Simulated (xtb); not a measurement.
## Run report: C$_{2}$H$_{6}$OZn, geometry relaxation (part 1 of 5)

System: C$_{2}$H$_{6}$OZn (ZnMe(OMe)).
Method: GFN2-xTB (xtb 6.7.1).

The geometry comes from this level: GFN2-xTB.

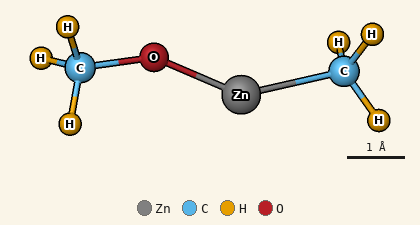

Figure 1. The input geometry (ball-and-stick view, seen at a tilt). Sticks mark near contacts. Bond lengths as drawn: C–H 1.08 to 1.10 Å, C–O 1.39 Å, C–Zn 2.00 Å and O–Zn 1.73 Å.

**The input (struc.xyz)**
```
10
ZnMe(OMe)
Zn    -0.431860    -0.116950     0.581760
C      0.041780    -0.764420     2.408620
H     -0.815820    -0.957350     3.037450
H      0.665970    -0.028260     2.901230
H      0.607270    -1.683400     2.312480
O      0.191670     0.314030    -0.978280
C     -0.028800     0.723690    -2.291330
H     -1.056040     1.063900    -2.461630
H      0.177020    -0.104160    -2.981700
H      0.648820     1.552920    -2.528600
```

**File detailed.inp**
```
$chrg 0
$spin 0
$end
```

Launched with:
```bash
xtb struc.xyz --gfn2 --ohess vtight --input detailed.inp > out.txt
```

**Output**
```
* xtb version 6.7.1
   ID    Z sym.   atoms
    1   30 Zn     1
    2    6 C      2, 7
    3    1 H      3-5, 8-10
    4    8 O      6

           -------------------------------------------------
          |                Calculation Setup                |
           -------------------------------------------------

          program call               : xtb struc.xyz --gfn2 --ohess vtight --input detailed.inp
          coordinate file            : struc.xyz
          omp threads                :                     1

           -------------------------------------------------
          |                 G F N 2 - x T B                 |
           -------------------------------------------------

      * Hamiltonian:
        H0-scaling (s, p, d)           1.850000    2.230000    2.230000
        zeta-weighting                 0.500000
      * Dispersion:
        s8                             2.700000
        a1                             0.520000
        a2                             5.000000
        s9                             5.000000
      * Repulsion:
        kExp                           1.500000    1.000000
        rExp                           1.000000
      * Coulomb:
        alpha                          2.000000
        third order                    shell-resolved
        anisotropic                    true
        a3                             3.000000
        a5                             4.000000
        cn-shift                       1.200000
        cn-exp                         4.000000
        max-rad                        5.000000

          ...................................................
          :                      SETUP                      :
          :.................................................:
          :  # basis functions                  22          :
          :  # atomic orbitals                  22          :
          :  # shells                           14          :
          :  # electrons                        22          :
          :  max. iterations                   250          :
          :  Hamiltonian                  GFN2-xTB          :
          :  restarted?                      false          :
          :  GBSA solvation                  false          :
          :  PC potential                    false          :
          :  electronic temp.          300.0000000     K    :
          :  accuracy                    1.0000000          :
          :  -> integral cutoff          0.2500000E+02      :
          :  -> integral neglect         0.1000000E-07      :
          :  -> SCF convergence          0.1000000E-05 Eh   :
          :  -> wf. convergence          0.1000000E-03 e    :
          :  Broyden damping             0.4000000          :
          :  net charge                          0          :
          :  unpaired electrons                  0          :
          ...................................................

 iter      E             dE          RMSdq      gap      omega  full diag
   1    -11.9039087 -0.119039E+02  0.866E+00    4.18       0.0  T
   2    -11.9064128 -0.250411E-02  0.411E+00    4.22       1.0  T
   3    -11.9078830 -0.147013E-02  0.374E+00    3.67       1.0  T
   4    -12.0335628 -0.125680E+00  0.954E-01    3.62       1.0  T
   5    -12.0341242 -0.561411E-03  0.340E-01    3.86       1.0  T
   6    -12.0341365 -0.122574E-04  0.206E-01    3.75       1.0  T
   7    -12.0342488 -0.112361E-03  0.665E-02    3.79       1.0  T
   8    -12.0342565 -0.764627E-05  0.292E-02    3.80       1.1  T
   9    -12.0342572 -0.719143E-06  0.644E-03    3.81       4.9  T
  10    -12.0342573 -0.105812E-06  0.416E-03    3.80       7.6  T
  11    -12.0342575 -0.187284E-06  0.718E-04    3.80      44.1  T
  12    -12.0342575 -0.692895E-09  0.185E-04    3.80     170.5  T

   *** convergence criteria satisfied after 12 iterations ***

         #    Occupation            Energy/Eh            Energy/eV
      -------------------------------------------------------------
         1        2.0000           -0.6530072             -17.7692
       ...           ...                  ...                  ...
         5        2.0000           -0.4981426             -13.5552
         6        2.0000           -0.4968021             -13.5187
         7        2.0000           -0.4860355             -13.2257
         8        2.0000           -0.4856191             -13.2144
         9        2.0000           -0.4420796             -12.0296
        10        2.0000           -0.3842776             -10.4567
        11        2.0000           -0.3835196             -10.4361 (HOMO)
        12                         -0.2437464              -6.6327 (LUMO)
        13                         -0.0587496              -1.5987
        14                         -0.0133616              -0.3636
        15                          0.1392350               3.7888
        16                          0.1602269               4.3600
       ...                                ...                  ...
        22                          0.6368711              17.3301
      -------------------------------------------------------------
                  HL-Gap            0.1397732 Eh            3.8034 eV
             Fermi-level           -0.3136330 Eh           -8.5344 eV

 SCC (total)                   0 d,  0 h,  0 min,  0.003 sec
 SCC setup                      ...        0 min,  0.000 sec (  1.878%)
 Dispersion                     ...        0 min,  0.000 sec (  1.018%)
 classical contributions        ...        0 min,  0.000 sec (  0.405%)
 integral evaluation            ...        0 min,  0.000 sec ( 15.262%)
 iterations                     ...        0 min,  0.002 sec ( 51.960%)
 molecular gradient             ...        0 min,  0.001 sec ( 27.415%)
 printout                       ...        0 min,  0.000 sec (  1.769%)

         :::::::::::::::::::::::::::::::::::::::::::::::::::::
         ::                     SUMMARY                     ::
         :::::::::::::::::::::::::::::::::::::::::::::::::::::
         :: total energy             -11.917069777158 Eh    ::
         :: gradient norm              0.000927122468 Eh/a0 ::
         :: HOMO-LUMO gap              3.803422367690 eV    ::
         ::.................................................::
         :: SCC energy               -12.034260426324 Eh    ::
         :: -> isotropic ES            0.077610280826 Eh    ::
         :: -> anisotropic ES          0.003388717984 Eh    ::
         :: -> anisotropic XC          0.004003370999 Eh    ::
         :: -> dispersion             -0.003709694606 Eh    ::
         :: repulsion energy           0.117190649166 Eh    ::
         :: add. restraining           0.000000000000 Eh    ::
         :: total charge              -0.000000000000 e     ::
         :::::::::::::::::::::::::::::::::::::::::::::::::::::

      -----------------------------------------------------------
     |                   =====================                   |
     |                        A N C O P T                        |
     |                   =====================                   |
     |               Approximate Normal Coordinate               |
     |                Rational Function Optimizer                |
      -----------------------------------------------------------
      -----------------------------------------------------------
     |                   =====================                   |
     |                        A N C O P T                        |
     |                   =====================                   |
     |               Approximate Normal Coordinate               |
     |                Rational Function Optimizer                |
      -----------------------------------------------------------

          ...................................................
          :                      SETUP                      :
          :.................................................:
          :   optimization level         verytight          :
          :   max. optcycles                   200          :
          :   ANC micro-cycles                  20          :
          :   degrees of freedom                24          :
          :.................................................:
          :   RF solver                   davidson          :
          :   write xtbopt.log                true          :
          :   linear?                        false          :
          :   energy convergence         0.1000000E-06 Eh   :
          :   grad. convergence          0.2000000E-03 Eh/α :
          :   maxmium RF displ.          1.0000000          :
          :   Hlow (freq-cutoff)         0.1000000E-01      :
          :   Hmax (freq-cutoff)         5.0000000          :
          :   S6 in model hess.         20.0000000          :
          ...................................................

generating ANC from exact Hessian ...
Using Lindh-Hessian (1995)
 Shifting diagonal of input Hessian by    8.6824548143926081E-003
 Lowest  eigenvalues of input Hessian
    0.000000    0.000000    0.000000    0.000000    0.000000    0.000000
    0.010000    0.010435    0.013981    0.019730    0.033306    0.038523
    0.044371    0.085232    0.113321    0.114091    0.133205    0.133719
 Highest eigenvalues
    0.948174    1.089584    1.092857    1.102017    1.130674    1.708602

........................................................................
.............................. CYCLE    1 ..............................
........................................................................

 iter      E             dE          RMSdq      gap      omega  full diag
   1    -12.0342575 -0.120343E+02  0.901E-05    3.80       0.0  T
   2    -12.0342575 -0.115126E-10  0.679E-05    3.80     465.4  T
   3    -12.0342575  0.436984E-12  0.337E-05    3.80     937.5  T
     SCC iter.                  ...        0 min,  0.001 sec
     gradient                   ...        0 min,  0.001 sec
 * total energy  :   -11.9170698 Eh     change       -0.3187193E-09 Eh
   gradient norm :     0.0009211 Eh/α   predicted     0.0000000E+00 (-100.00%)
   displ. norm   :     0.0199479 α      lambda       -0.4101289E-05
   maximum displ.:     0.0131609 α      in ANC's #4, #3, #2, ...

........................................................................
.............................. CYCLE    2 ..............................
........................................................................

 iter      E             dE          RMSdq      gap      omega  full diag
   1    -12.0340563 -0.120341E+02  0.315E-02    3.80       0.0  T
   2    -12.0340563 -0.115816E-07  0.183E-02    3.80       1.7  T
   3    -12.0340563  0.114957E-07  0.154E-03    3.80      20.5  T
   4    -12.0340563 -0.165893E-07  0.724E-04    3.80      43.7  T
   5    -12.0340563 -0.535339E-09  0.324E-04    3.80      97.7  T
     SCC iter.                  ...        0 min,  0.001 sec
     gradient                   ...        0 min,  0.001 sec
 * total energy  :   -11.9170751 Eh     change       -0.5335242E-05 Eh
   gradient norm :     0.0004685 Eh/α   predicted    -0.2050299E-05 ( -61.57%)
   displ. norm   :     0.1476898 α      lambda       -0.2364989E-04
   maximum displ.:     0.1015330 α      in ANC's #4, #3, #2, ...

........................................................................
.............................. CYCLE    3 ..............................
........................................................................

 iter      E             dE          RMSdq      gap      omega  full diag
   1    -12.0332211 -0.120332E+02  0.230E-01    3.79       0.0  T
   2    -12.0332216 -0.445553E-06  0.133E-01    3.79       1.0  T
   3    -12.0332185  0.302016E-05  0.163E-02    3.79       1.9  T
   4    -12.0332220 -0.346722E-05  0.519E-03    3.79       6.1  T
   5    -12.0332220 -0.634305E-08  0.232E-03    3.79      13.6  T
   6    -12.0332220 -0.154564E-07  0.436E-04    3.79      72.6  T
   7    -12.0332220 -0.148637E-09  0.132E-04    3.79     239.0  T
     SCC iter.                  ...        0 min,  0.001 sec
     gradient                   ...        0 min,  0.001 sec
 * total energy  :   -11.9171041 Eh     change       -0.2901098E-04 Eh
   gradient norm :     0.0029216 Eh/α   predicted    -0.1194131E-04 ( -58.84%)
   displ. norm   :     0.2829559 α      lambda       -0.5787123E-04
   maximum displ.:     0.2023692 α      in ANC's #4, #3, #2, ...

........................................................................
.............................. CYCLE    4 ..............................
........................................................................

 iter      E             dE          RMSdq      gap      omega  full diag
   1    -12.0310153 -0.120310E+02  0.457E-01    3.73       0.0  T
   2    -12.0310143  0.977796E-06  0.265E-01    3.75       1.0  T
   3    -12.0308094  0.204947E-03  0.121E-01    3.73       1.0  T
   4    -12.0310293 -0.219915E-03  0.122E-02    3.75       2.6  T
   5    -12.0310297 -0.381249E-06  0.759E-03    3.75       4.2  T
   6    -12.0310297 -0.398090E-07  0.866E-04    3.75      36.5  T
   7    -12.0310297 -0.289393E-09  0.369E-04    3.75      85.7  T
     SCC iter.                  ...        0 min,  0.001 sec
     gradient                   ...        0 min,  0.001 sec
 * total energy  :   -11.9171222 Eh     change       -0.1805957E-04 Eh
   gradient norm :     0.0077586 Eh/α   predicted    -0.3125168E-04 (  73.05%)
   displ. norm   :     0.0841666 α      lambda       -0.5157647E-04
   maximum displ.:     0.0546613 α      in ANC's #4, #3, #2, ...

........................................................................
.............................. CYCLE    5 ..............................
........................................................................

 iter      E             dE          RMSdq      gap      omega  full diag
   1    -12.0326720 -0.120327E+02  0.126E-01    3.77       0.0  T
   2    -12.0326712  0.838141E-06  0.739E-02    3.77       1.0  T
   3    -12.0326339  0.372438E-04  0.536E-02    3.77       1.0  T
   4    -12.0326749 -0.409251E-04  0.394E-03    3.77       8.0  T
   5    -12.0326749 -0.437238E-07  0.229E-03    3.77      13.8  T
   6    -12.0326749 -0.556478E-08  0.369E-04    3.77      85.6  T
   7    -12.0326749 -0.775948E-10  0.114E-04    3.77     277.2  T
     SCC iter.                  ...        0 min,  0.001 sec
     gradient                   ...        0 min,  0.001 sec
 * total energy  :   -11.9171515 Eh     change       -0.2931612E-04 Eh
   gradient norm :     0.0046090 Eh/α   predicted    -0.2597212E-04 ( -11.41%)
   displ. norm   :     0.0788041 α      lambda       -0.4408548E-04
   maximum displ.:     0.0658178 α      in ANC's #4, #1, #3, ...

........................................................................
.............................. CYCLE    6 ..............................
........................................................................
```

Run time: the xtb run behind this (10 atoms in its input) took 0.2 s of wall time on one thread of Intel Xeon Platinum 8488C (Sapphire Rapids). The host was shared with other jobs.
